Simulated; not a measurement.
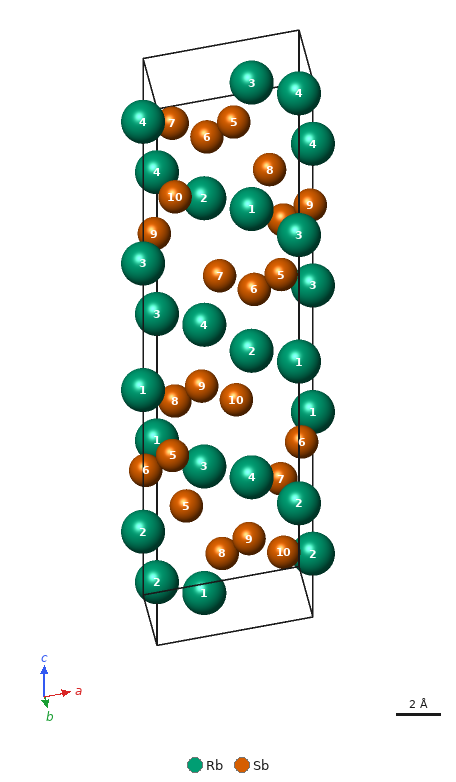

The structure as given in the input (spheres-only view of the cell 3 times as large as that of the calculation, set on its symmetry axes, seen at an oblique angle; atoms are numbered from 1 in the order of the input).

# Geometry relaxation of Rb₂Sb₃ (part 1 of 2)

Rb₂Sb₃ (R-3c, 10 atoms in the cell), computed with DFT PBE, scalar-relativistic, plane waves, PAW.

The structure was made by swapping elements on the sites of another compound; it need not be a known phase. The run did not end well. It belongs to a series of runs on one base structure; here: corundum type (R-3c, No. 167). Figures and captions count atoms from 1; the log counts them from 0 in places.

**Log**
```
Engine: dft, aarch64-unknown-linux-gnu
Pseudopotentials: kind: paw
Pseudopotential: Rb, paw, valence charge 9, recommended cutoff 420 eV (normal), Rb.paw
Pseudopotential: Sb, paw, valence charge 15, recommended cutoff 420 eV (normal), Sb.paw
Functional definition: PBE
  parameter kappa = 0.804
  parameter beta = 0.06672455060314922
  exchange = pbe_x(kappa = kappa, mu = beta*pi^2/3)
  correlation = pbe_c(beta = beta)
Crystal: 10 atoms, lattice volume = 552.087 Å³
Basis set: ecut = 420 eV, 10835 PW (Γ), exchange–correlation on 144×144×144 points (8 copies of the dense FFT grid, shifted against one another)
Bands: 76, of which v1, the nominal top of the filled ones, is band 63 counted from 1 (62 counted from 0)
Symmetry: 12 space group operations
Space group: R-3c (ITA 167), of the structure as read, at distance tolerance 8.2e-5 Å
k-points: 32 of 216
Non-local potential: Rb, projectors of the file, l = 0: 3, l = 1: 2, l = 2: 2
Non-local potential: Sb, projectors of the file, l = 0: 2, l = 1: 2, l = 2: 2, l = 3: 2
PAW form: soft (Blöchl's): semilocal exchange-correlation on the pseudo side does not see the compensation charge
PAW one-centre angular grid: Rb, 110 points (default); XC on 64 Gauss nodes
PAW one-centre angular grid: Sb, 590 points (default); XC on 64 Gauss nodes
Initial density: superposition of atomic densities (neutral atoms: chi_scale 0, normalization atom), corrected by the library's trained network
Initial wavefunctions: pseudopotential atomic-orbital guess
Functional: x = pbe(κ = 0.804, μ = 0.2195149727645171), c = pbe(β = 0.06672455060314922)
SCF iter   1: F=—  HF=-51977.568402 eV  |F-HF|=—  |Δ(HF+E_count)|=         —  Δρ=2.00e-3  dr2=3.86e-2  ethr=1.77e-3  ⟨swp⟩=8.8  Hψ=10138  notcnv=0  defer=5
preconditioner: auto → LDOS  [metal: Δε(μ)=0.008 eV  Ē_g=9.698 eV  σ=0.100 eV  W_gap=0.04  n_scr=88 (ndim 8)  ℏωp=12.0 eV  f_vac=0.225  D(μ)=11.96/eV (n_scr^D=70)  β→1.0]
SCF iter   2: F=—  HF=-51977.574885 eV  |F-HF|=—  |Δ(HF+E_count)|=   6.48e-3  Δρ=1.56e-3  dr2=2.65e-2  ethr=3.07e-5  ⟨swp⟩=2.0  Hψ=5066  notcnv=0  defer=181
SCF iter   3: F=—  HF=-51977.567776 eV  |F-HF|=—  |Δ(HF+E_count)|=   7.11e-3  Δρ=4.96e-4  dr2=1.68e-3  ethr=2.11e-5  ⟨swp⟩=2.0  Hψ=4278  notcnv=0  defer=181
SCF iter   4: F=—  HF=-51977.568311 eV  |F-HF|=—  |Δ(HF+E_count)|=   5.35e-4  Δρ=2.12e-4  dr2=3.78e-4  ethr=1.34e-6  ⟨swp⟩=2.0  Hψ=4282  notcnv=0  defer=181
SCF iter   5: F=—  HF=-51977.568294 eV  |F-HF|=—  |Δ(HF+E_count)|=   1.69e-5  Δρ=5.14e-5  dr2=2.80e-5  ethr=3.00e-7  ⟨swp⟩=2.0  Hψ=4278  notcnv=0  defer=181
SCF iter   6: F=—  HF=-51977.568019 eV  |F-HF|=—  |Δ(HF+E_count)|=   2.75e-4  Δρ=1.83e-5  dr2=4.34e-6  ethr=2.23e-8  ⟨swp⟩=2.0  Hψ=3210  notcnv=0  defer=181
SCF iter   7: F=—  HF=-51977.568019 eV  |F-HF|=—  |Δ(HF+E_count)|=   6.62e-7  Δρ=5.36e-6  dr2=3.60e-7  ethr=3.45e-9  ⟨swp⟩=2.0  Hψ=3190  notcnv=0  defer=181
SCF iter   8: F=-51977.568019 eV  HF=-51977.568019 eV  |F-HF|=5.82e-10  |Δ(HF+E_count)|=   1.64e-7  Δρ=2.24e-6  dr2=3.64e-8  ethr=7.94e-11  ⟨swp⟩=13.1  Hψ=12288  notcnv=0
SCF 1 converged in 8 iterations: F = -51977.568019 eV  dr2 = 3.64e-8
  greatest PAW one-centre occupation: 0.996 electrons in one spin orbital (limit 2), on the Sb atom at site 8 (counted from 0), in its partial waves of l = 2
relax step   1: F+E_penalty+E_count = -51977.56801948 eV  Δ(F+E_penalty+E_count) = +0.000e0 eV  max|allowed force component| = 3.027e-2 eV/Å  Δτ_max = 0.0000 Å  P = -0.056 GPa  Ω = 552.087 Å³  (8 SCF iters, dr2 threshold 1.00e-7 eV, accepted)
Crystal: 10 atoms, lattice volume = 550.554 Å³
Basis set: ecut = 420 eV, 10763 PW (Γ), exchange–correlation on 144×144×144 points (8 copies of the dense FFT grid, shifted against one another)
Initial density: handed on by an earlier stage of this run
Initial wavefunctions: those handed on with the density
iter 1 solved again at ethr=4.86e-7 eV; its pass at ethr=3.10e-3 eV (dr2=6.12e-4 eV) is discarded
SCF iter   1: F=—  HF=-51977.573400 eV  |F-HF|=—  |Δ(HF+E_count)|=         —  Δρ=2.40e-4  dr2=3.00e-4  ethr=4.86e-7  ⟨swp⟩=3.0  Hψ=11753  notcnv=0
preconditioner: auto → LDOS  [metal: Δε(μ)=0.008 eV  Ē_g=9.690 eV  σ=0.100 eV  W_gap=0.05  n_scr=94 (ndim 8)  ℏωp=12.1 eV  f_vac=0.234  D(μ)=11.98/eV (n_scr^D=70)  β→1.0]
SCF iter   2: F=—  HF=-51977.573397 eV  |F-HF|=—  |Δ(HF+E_count)|=   3.48e-6  Δρ=1.05e-4  dr2=8.47e-5  ethr=2.38e-7  ⟨swp⟩=2.0  Hψ=3500  notcnv=0
SCF iter   3: F=—  HF=-51977.573375 eV  |F-HF|=—  |Δ(HF+E_count)|=   2.22e-5  Δρ=3.07e-5  dr2=6.38e-6  ethr=6.72e-8  ⟨swp⟩=2.0  Hψ=3488  notcnv=0
SCF iter   4: F=—  HF=-51977.573068 eV  |F-HF|=—  |Δ(HF+E_count)|=   3.07e-4  Δρ=8.44e-6  dr2=4.69e-7  ethr=5.07e-9  ⟨swp⟩=3.0  Hψ=4854  notcnv=0
SCF iter   5: F=—  HF=-51977.573068 eV  |F-HF|=—  |Δ(HF+E_count)|=   4.21e-7  Δρ=4.44e-6  dr2=1.95e-7  ethr=4.74e-11  ⟨swp⟩=8.5  Hψ=12383  notcnv=0
SCF iter   6: F=-51977.573068 eV  HF=-51977.573068 eV  |F-HF|=2.14e-9  |Δ(HF+E_count)|=   3.26e-8  Δρ=8.82e-7  dr2=7.74e-9  ethr=4.74e-11  ⟨swp⟩=3.5  Hψ=9453  notcnv=0
SCF 2 converged in 6 iterations: F = -51977.573068 eV  dr2 = 7.74e-9
[... from here on the iterations of each SCF are left out, up to the last one ...]
relax step   2: F+E_penalty+E_count = -51977.57306799 eV  Δ(F+E_penalty+E_count) = -5.049e-3 eV  max|allowed force component| = 1.577e-2 eV/Å  Δτ_max = 0.0061 Å  P = -0.042 GPa  Ω = 550.554 Å³  energy of the carried Pulay correction = +1.046e-4 eV  (6 SCF iters, dr2 threshold 5.97e-8 eV, accepted)
Crystal: 10 atoms, lattice volume = 545.527 Å³
Basis set: ecut = 420 eV, 10673 PW (Γ), exchange–correlation on 144×144×144 points (8 copies of the dense FFT grid, shifted against one another)
preconditioner: auto → LDOS  [metal: Δε(μ)=0.003 eV  Ē_g=9.724 eV  σ=0.100 eV  W_gap=0.02  n_scr=94 (ndim 8)  ℏωp=12.1 eV  f_vac=0.232  D(μ)=12.33/eV (n_scr^D=70)  β→1.0]
SCF 3 converged in 8 iterations: F = -51977.586359 eV  dr2 = 8.73e-9
relax step   3: F+E_penalty+E_count = -51977.58635870 eV  Δ(F+E_penalty+E_count) = -1.329e-2 eV  max|allowed force component| = 1.945e-2 eV/Å  Δτ_max = 0.0755 Å  P = +0.149 GPa  Ω = 545.527 Å³  energy of the carried Pulay correction = +4.497e-4 eV  (8 SCF iters, dr2 threshold 3.84e-8 eV, accepted)
Crystal: 10 atoms, lattice volume = 550.618 Å³
Basis set: ecut = 420 eV, 10697 PW (Γ), exchange–correlation on 144×144×144 points (8 copies of the dense FFT grid, shifted against one another)
preconditioner: auto → LDOS  [metal: Δε(μ)=0.010 eV  Ē_g=9.723 eV  σ=0.100 eV  W_gap=0.05  n_scr=96 (ndim 8)  ℏωp=12.1 eV  f_vac=0.239  D(μ)=12.89/eV (n_scr^D=88)  β→1.0]
SCF 4 converged in 7 iterations: F = -51977.595805 eV  dr2 = 5.95e-8
relax step   4: F+E_penalty+E_count = -51977.59580465 eV  Δ(F+E_penalty+E_count) = -9.446e-3 eV  max|allowed force component| = 2.941e-2 eV/Å  Δτ_max = 0.0560 Å  P = +0.128 GPa  Ω = 550.618 Å³  energy of the carried Pulay correction = +1.002e-4 eV  (7 SCF iters, dr2 threshold 8.82e-8 eV, accepted)
Crystal: 10 atoms, lattice volume = 565.454 Å³
Basis set: ecut = 420 eV, 10993 PW (Γ), exchange–correlation on 144×144×144 points (8 copies of the dense FFT grid, shifted against one another)
preconditioner: auto → LDOS  [metal: Δε(μ)=0.005 eV  Ē_g=9.730 eV  σ=0.100 eV  W_gap=0.03  n_scr=96 (ndim 8)  ℏωp=11.9 eV  f_vac=0.253  D(μ)=14.59/eV (n_scr^D=96)  β→1.0]
SCF 5 converged in 8 iterations: F = -51977.626404 eV  dr2 = 2.91e-8
relax step   5: F+E_penalty+E_count = -51977.62640388 eV  Δ(F+E_penalty+E_count) = -3.060e-2 eV  max|allowed force component| = 1.384e-2 eV/Å  Δτ_max = 0.1526 Å  P = +0.143 GPa  Ω = 565.454 Å³  energy of the carried Pulay correction = -9.001e-4 eV  (8 SCF iters, dr2 threshold 5.41e-8 eV, accepted)
Crystal: 10 atoms, lattice volume = 583.330 Å³
Basis set: ecut = 420 eV, 11367 PW (Γ), exchange–correlation on 144×144×144 points (8 copies of the dense FFT grid, shifted against one another)
preconditioner: auto → LDOS  [metal: Δε(μ)=0.007 eV  Ē_g=9.697 eV  σ=0.100 eV  W_gap=0.04  n_scr=96 (ndim 8)  ℏωp=11.7 eV  f_vac=0.269  D(μ)=16.69/eV (n_scr^D=96)  β→1.0]
SCF 6 converged in 8 iterations: F = -51977.645516 eV  dr2 = 2.65e-8
relax step   6: F+E_penalty+E_count = -51977.64551630 eV  Δ(F+E_penalty+E_count) = -1.911e-2 eV  max|allowed force component| = 2.332e-2 eV/Å  Δτ_max = 0.1165 Å  P = -0.015 GPa  Ω = 583.330 Å³  energy of the carried Pulay correction = -2.071e-3 eV  (8 SCF iters, dr2 threshold 1.36e-7 eV, accepted)
Crystal: 10 atoms, lattice volume = 565.574 Å³
Basis set: ecut = 420 eV, 11105 PW (Γ), exchange–correlation on 144×144×144 points (8 copies of the dense FFT grid, shifted against one another)
preconditioner: auto → LDOS  [metal: Δε(μ)=0.006 eV  Ē_g=9.757 eV  σ=0.100 eV  W_gap=0.03  n_scr=96 (ndim 8)  ℏωp=11.9 eV  f_vac=0.261  D(μ)=21.31/eV (n_scr^D=182)  β→1.0]
SCF 7 converged in 10 iterations: F = -51977.584317 eV  dr2 = 6.93e-9
relax step   7: F+E_penalty+E_count = -51977.58431697 eV  Δ(F+E_penalty+E_count) = +6.120e-2 eV  max|allowed force component| = 2.083e-1 eV/Å  Δτ_max = 0.1951 Å  P = +0.399 GPa  Ω = 565.574 Å³  energy of the carried Pulay correction = -9.081e-4 eV  (10 SCF iters, dr2 threshold 3.40e-8 eV, rejected (line search))
Crystal: 10 atoms, lattice volume = 577.583 Å³
Basis set: ecut = 420 eV, 11265 PW (Γ), exchange–correlation on 144×144×144 points (8 copies of the dense FFT grid, shifted against one another)
preconditioner: auto → LDOS  [metal: Δε(μ)=0.013 eV  Ē_g=9.666 eV  σ=0.100 eV  W_gap=0.07  n_scr=96 (ndim 8)  ℏωp=11.8 eV  f_vac=0.270  D(μ)=17.53/eV (n_scr^D=108)  β→1.0]
SCF 8 converged in 12 iterations: F = -51977.641522 eV  dr2 = 1.30e-11
relax step   8: F+E_penalty+E_count = -51977.64152204 eV  Δ(F+E_penalty+E_count) = +3.994e-3 eV  max|allowed force component| = 7.083e-2 eV/Å  Δτ_max = 0.0302 Å  P = -0.072 GPa  Ω = 577.583 Å³  energy of the carried Pulay correction = -1.698e-3 eV  (12 SCF iters, rejected (line search))
Crystal: 10 atoms, lattice volume = 578.560 Å³
Basis set: ecut = 420 eV, 11301 PW (Γ), exchange–correlation on 144×144×144 points (8 copies of the dense FFT grid, shifted against one another)
preconditioner: auto → LDOS  [metal: Δε(μ)=0.007 eV  Ē_g=9.687 eV  σ=0.100 eV  W_gap=0.04  n_scr=96 (ndim 8)  ℏωp=11.8 eV  f_vac=0.269  D(μ)=17.45/eV (n_scr^D=108)  β→1.0]
SCF 9 converged in 10 iterations: F = -51977.645983 eV  dr2 = 2.74e-11
relax step   9: F+E_penalty+E_count = -51977.64598338 eV  Δ(F+E_penalty+E_count) = -4.671e-4 eV  max|allowed force component| = 5.348e-2 eV/Å  Δτ_max = 0.0429 Å  P = -0.008 GPa  Ω = 578.560 Å³  energy of the carried Pulay correction = -1.762e-3 eV  (10 SCF iters, accepted)
Crystal: 10 atoms, lattice volume = 580.199 Å³
Basis set: ecut = 420 eV, 11319 PW (Γ), exchange–correlation on 144×144×144 points (8 copies of the dense FFT grid, shifted against one another)
preconditioner: auto → LDOS  [metal: Δε(μ)=0.004 eV  Ē_g=9.685 eV  σ=0.100 eV  W_gap=0.02  n_scr=96 (ndim 8)  ℏωp=11.7 eV  f_vac=0.269  D(μ)=17.09/eV (n_scr^D=108)  β→1.0]
SCF 10 converged in 6 iterations: F = -51977.647424 eV  dr2 = 3.21e-8
relax step  10: F+E_penalty+E_count = -51977.64742370 eV  Δ(F+E_penalty+E_count) = -1.440e-3 eV  max|allowed force component| = 2.077e-2 eV/Å  Δτ_max = 0.0204 Å  P = +0.012 GPa  Ω = 580.199 Å³  energy of the carried Pulay correction = -1.868e-3 eV  (6 SCF iters, dr2 threshold 1.79e-7 eV, accepted)
Crystal: 10 atoms, lattice volume = 579.955 Å³
preconditioner: auto → LDOS  [metal: Δε(μ)=0.004 eV  Ē_g=9.687 eV  σ=0.100 eV  W_gap=0.02  n_scr=96 (ndim 8)  ℏωp=11.7 eV  f_vac=0.269  D(μ)=17.04/eV (n_scr^D=108)  β→1.0]
SCF 11 converged in 5 iterations: F = -51977.647498 eV  dr2 = 1.99e-8
relax step  11: F+E_penalty+E_count = -51977.64749760 eV  Δ(F+E_penalty+E_count) = -7.391e-5 eV  max|allowed force component| = 8.947e-3 eV/Å  Δτ_max = 0.0013 Å  P = -0.007 GPa  Ω = 579.955 Å³  energy of the carried Pulay correction = -1.853e-3 eV  (5 SCF iters, dr2 threshold 2.70e-8 eV, accepted)
Basis set: ecut = 420 eV, 11319 PW (Γ), exchange–correlation on 150×150×150 points (8 copies of the dense FFT grid, shifted against one another)
Initial wavefunctions: pseudopotential atomic-orbital guess (no wavefunctions were taken with the density)
preconditioner: auto → LDOS  [metal: Δε(μ)=0.004 eV  Ē_g=9.687 eV  σ=0.100 eV  W_gap=0.02  n_scr=96 (ndim 8)  ℏωp=11.7 eV  f_vac=0.269  D(μ)=17.05/eV (n_scr^D=108)  β→1.0]
SCF 12 converged in 7 iterations: F = -51977.672184 eV  dr2 = 1.90e-11
relax step  12: F+E_penalty+E_count = -51977.67218383 eV  Δ(F+E_penalty+E_count) = -2.469e-2 eV  max|allowed force component| = 9.701e-3 eV/Å  Δτ_max = 0.0000 Å  P = +0.079 GPa  Ω = 579.955 Å³  stress off target by 2.40e-1 GPa  SCF on the basis re-selected at this cell (its energy is not comparable with the rows above)  (7 SCF iters)
basis re-selected at this cell: Δ(F+E_penalty+E_count) = -2.469e-2 eV, ΔP = +0.086 GPa vs the last step (what re-selecting the basis moved, of the pressure what is left beyond the Pulay correction that the steps carried, after the strain that the cell walked since its last selection, with what the two solves' SCF thresholds leave and, on support functions, any second-order correction that the steps lacked; it is no measure of the basis error at this ecutwfc). The dense FFT grid was sized anew with the basis: this SCF ran on 75×75×75 points, the steps before it on 72×72×72, so part of this shift can come from that change (see relax.cell in the input reference). This SCF's stress stands 2.40e-1 GPa from its target on what of the cell is left free (relax.cell.stress_tol is 5.00e-2 GPa) and its largest allowed force component is 9.70e-3 eV/Å (relax.f_tol is 1.00e-2 eV/Å): not within both, so this SCF does not close the relaxation
Crystal: 10 atoms, lattice volume = 579.291 Å³
Basis set: ecut = 420 eV, 11325 PW (Γ), exchange–correlation on 150×150×150 points (8 copies of the dense FFT grid, shifted against one another)
preconditioner: auto → LDOS  [metal: Δε(μ)=0.006 eV  Ē_g=9.704 eV  σ=0.100 eV  W_gap=0.04  n_scr=96 (ndim 8)  ℏωp=11.7 eV  f_vac=0.268  D(μ)=18.96/eV (n_scr^D=150)  β→1.0]
SCF 13 converged in 8 iterations: F = -51977.694748 eV  dr2 = 3.04e-8
relax step  13: F+E_penalty+E_count = -51977.69474784 eV  Δ(F+E_penalty+E_count) = -2.256e-2 eV  max|allowed force component| = 2.789e-2 eV/Å  Δτ_max = 0.0731 Å  P = +0.151 GPa  Ω = 579.291 Å³  energy of the carried Pulay correction = +8.332e-5 eV  (8 SCF iters, dr2 threshold 1.44e-7 eV, accepted)
Crystal: 10 atoms, lattice volume = 584.497 Å³
Basis set: ecut = 420 eV, 11441 PW (Γ), exchange–correlation on 150×150×150 points (8 copies of the dense FFT grid, shifted against one another)
preconditioner: auto → LDOS  [metal: Δε(μ)=0.006 eV  Ē_g=9.698 eV  σ=0.100 eV  W_gap=0.03  n_scr=96 (ndim 8)  ℏωp=11.7 eV  f_vac=0.271  D(μ)=22.70/eV (n_scr^D=182)  β→1.0]
SCF 14 converged in 8 iterations: F = -51977.727351 eV  dr2 = 5.78e-8
relax step  14: F+E_penalty+E_count = -51977.72735126 eV  Δ(F+E_penalty+E_count) = -3.260e-2 eV  max|allowed force component| = 5.740e-2 eV/Å  Δτ_max = 0.0994 Å  P = +0.110 GPa  Ω = 584.497 Å³  energy of the carried Pulay correction = -2.004e-4 eV  (8 SCF iters, dr2 threshold 1.84e-7 eV, accepted)
Crystal: 10 atoms, lattice volume = 587.255 Å³
Basis set: ecut = 420 eV, 11437 PW (Γ), exchange–correlation on 150×150×150 points (8 copies of the dense FFT grid, shifted against one another)
preconditioner: auto → LDOS  [metal: Δε(μ)=0.002 eV  Ē_g=9.686 eV  σ=0.100 eV  W_gap=0.01  n_scr=96 (ndim 8)  ℏωp=11.7 eV  f_vac=0.271  D(μ)=25.67/eV (n_scr^D=230)  β→1.0]
SCF 15 converged in 8 iterations: F = -51977.750286 eV  dr2 = 8.72e-8
relax step  15: F+E_penalty+E_count = -51977.75028627 eV  Δ(F+E_penalty+E_count) = -2.294e-2 eV  max|allowed force component| = 4.819e-2 eV/Å  Δτ_max = 0.0926 Å  P = -0.009 GPa  Ω = 587.255 Å³  energy of the carried Pulay correction = -3.269e-4 eV  (8 SCF iters, dr2 threshold 2.06e-7 eV, accepted)
Crystal: 10 atoms, lattice volume = 578.614 Å³
Basis set: ecut = 420 eV, 11335 PW (Γ), exchange–correlation on 150×150×150 points (8 copies of the dense FFT grid, shifted against one another)
preconditioner: auto → LDOS  [metal: Δε(μ)=0.002 eV  Ē_g=9.693 eV  σ=0.100 eV  W_gap=0.01  n_scr=102 (ndim 8)  ℏωp=11.8 eV  f_vac=0.261  D(μ)=25.88/eV (n_scr^D=238)  β→1.0]
SCF 16 converged in 9 iterations: F = -51977.752582 eV  dr2 = 9.76e-9
relax step  16: F+E_penalty+E_count = -51977.75258218 eV  Δ(F+E_penalty+E_count) = -2.296e-3 eV  max|allowed force component| = 1.090e-1 eV/Å  Δτ_max = 0.0862 Å  P = -0.039 GPa  Ω = 578.614 Å³  energy of the carried Pulay correction = +3.009e-4 eV  (9 SCF iters, dr2 threshold 1.45e-7 eV, accepted)
Crystal: 10 atoms, lattice volume = 565.416 Å³
Basis set: ecut = 420 eV, 11041 PW (Γ), exchange–correlation on 150×150×150 points (8 copies of the dense FFT grid, shifted against one another)
iter 1 solved again at ethr=7.35e-6 eV; its pass at ethr=3.10e-3 eV (dr2=9.26e-3 eV) is discarded
SCF iter   1: F=—  HF=-51977.764646 eV  |F-HF|=—  |Δ(HF+E_count)|=         —  Δρ=9.39e-4  dr2=1.05e-2  ethr=7.35e-6  ⟨swp⟩=2.1  Hψ=11997  notcnv=0
preconditioner: auto → LDOS  [metal: Δε(μ)=0.000 eV  Ē_g=9.697 eV  σ=0.100 eV  W_gap=0.00  n_scr=102 (ndim 8)  ℏωp=11.9 eV  f_vac=0.251  D(μ)=25.22/eV (n_scr^D=232)  β→1.0]
SCF iter   2: F=—  HF=-51977.761746 eV  |F-HF|=—  |Δ(HF+E_count)|=   2.90e-3  Δρ=5.85e-4  dr2=2.90e-3  ethr=7.35e-6  ⟨swp⟩=3.0  Hψ=5434  notcnv=0
SCF iter   3: F=—  HF=-51977.761441 eV  |F-HF|=—  |Δ(HF+E_count)|=   3.05e-4  Δρ=2.24e-4  dr2=7.83e-4  ethr=2.30e-6  ⟨swp⟩=2.0  Hψ=4480  notcnv=0
SCF iter   4: F=—  HF=-51977.761429 eV  |F-HF|=—  |Δ(HF+E_count)|=   1.12e-5  Δρ=1.39e-4  dr2=2.49e-4  ethr=6.22e-7  ⟨swp⟩=2.0  Hψ=4466  notcnv=0
SCF iter   5: F=—  HF=-51977.761683 eV  |F-HF|=—  |Δ(HF+E_count)|=   2.53e-4  Δρ=7.14e-5  dr2=7.90e-5  ethr=1.98e-7  ⟨swp⟩=3.0  Hψ=4352  notcnv=0
SCF iter   6: F=—  HF=-51977.761695 eV  |F-HF|=—  |Δ(HF+E_count)|=   1.20e-5  Δρ=2.38e-5  dr2=6.94e-6  ethr=6.27e-8  ⟨swp⟩=2.0  Hψ=3354  notcnv=0
SCF iter   7: F=-51977.761698 eV  HF=-51977.761698 eV  |F-HF|=1.38e-7  |Δ(HF+E_count)|=   3.57e-6  Δρ=5.44e-6  dr2=3.15e-7  ethr=5.89e-10  ⟨swp⟩=7.8  Hψ=12190  notcnv=0
SCF 17 converged in 7 iterations: F = -51977.761698 eV  dr2 = 3.15e-7
relax step  17: F+E_penalty+E_count = -51977.76169845 eV  Δ(F+E_penalty+E_count) = -9.116e-3 eV  max|allowed force component| = 9.598e-3 eV/Å  Δτ_max = 0.0259 Å  P = +0.029 GPa  Ω = 565.416 Å³  energy of the carried Pulay correction = +1.102e-3 eV  (7 SCF iters, dr2 threshold 7.43e-7 eV, accepted)
Crystal: 10 atoms, lattice volume = 569.498 Å³
Basis set: ecut = 420 eV, 11077 PW (Γ), exchange–correlation on 150×150×150 points (8 copies of the dense FFT grid, shifted against one another)
iter 1 solved again at ethr=4.50e-7 eV; its pass at ethr=3.10e-3 eV (dr2=5.67e-4 eV) is discarded
SCF iter   1: F=—  HF=-51977.761631 eV  |F-HF|=—  |Δ(HF+E_count)|=         —  Δρ=2.46e-4  dr2=3.76e-4  ethr=4.50e-7  ⟨swp⟩=3.0  Hψ=12765  notcnv=0
preconditioner: auto → LDOS  [metal: Δε(μ)=0.002 eV  Ē_g=9.688 eV  σ=0.100 eV  W_gap=0.01  n_scr=102 (ndim 8)  ℏωp=11.9 eV  f_vac=0.257  D(μ)=25.61/eV (n_scr^D=238)  β→1.0]
SCF iter   2: F=—  HF=-51977.761596 eV  |F-HF|=—  |Δ(HF+E_count)|=   3.45e-5  Δρ=7.70e-5  dr2=4.25e-5  ethr=2.98e-7  ⟨swp⟩=3.0  Hψ=5439  notcnv=0
SCF iter   3: F=—  HF=-51977.761617 eV  |F-HF|=—  |Δ(HF+E_count)|=   2.06e-5  Δρ=4.20e-5  dr2=1.53e-5  ethr=3.37e-8  ⟨swp⟩=2.0  Hψ=4480  notcnv=0
SCF iter   4: F=—  HF=-51977.761614 eV  |F-HF|=—  |Δ(HF+E_count)|=   3.34e-6  Δρ=1.49e-5  dr2=2.73e-6  ethr=1.21e-8  ⟨swp⟩=2.0  Hψ=4480  notcnv=0
SCF iter   5: F=—  HF=-51977.761874 eV  |F-HF|=—  |Δ(HF+E_count)|=   2.60e-4  Δρ=8.06e-6  dr2=8.04e-7  ethr=2.17e-9  ⟨swp⟩=3.0  Hψ=4352  notcnv=0
SCF iter   6: F=—  HF=-51977.761874 eV  |F-HF|=—  |Δ(HF+E_count)|=   2.38e-7  Δρ=5.73e-6  dr2=4.49e-7  ethr=6.38e-10  ⟨swp⟩=2.0  Hψ=4480  notcnv=0
SCF iter   7: F=—  HF=-51977.761874 eV  |F-HF|=—  |Δ(HF+E_count)|=   2.61e-8  Δρ=1.86e-6  dr2=4.43e-8  ethr=3.56e-10  ⟨swp⟩=2.0  Hψ=4480  notcnv=0
SCF iter   8: F=—  HF=-51977.761874 eV  |F-HF|=—  |Δ(HF+E_count)|=   1.15e-8  Δρ=5.36e-7  dr2=3.09e-9  ethr=3.52e-11  ⟨swp⟩=3.0  Hψ=5428  notcnv=0
SCF iter   9: F=—  HF=-51977.761874 eV  |F-HF|=—  |Δ(HF+E_count)|=   1.03e-9  Δρ=1.66e-7  dr2=3.72e-10  ethr=2.45e-12  ⟨swp⟩=2.0  Hψ=3520  notcnv=0
```

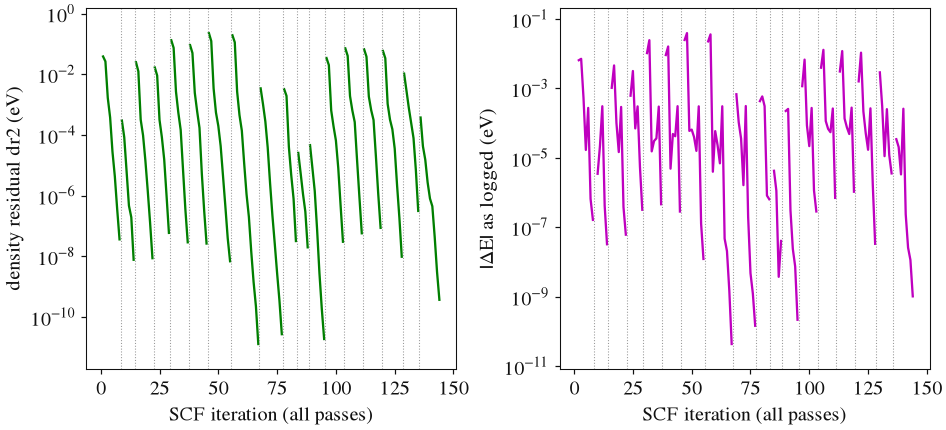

Convergence of the self-consistent field: density residual dr2 and size of the energy change against the SCF iteration. Dotted lines part the SCF passes that the log prints in full.

Run time: the PBE cell relaxation behind this (10 atoms in its input) was stopped at its time limit after 70 min of wall time on one thread of Arm Neoverse N1, with a peak memory of 1.6 GiB. The command was `dft run input.yaml --threads 1 --pin off --max-ram 2560MiB --backend cpu --events-out ev --progress --plain --runs-dir out`. The host was shared, and the program was a development build.
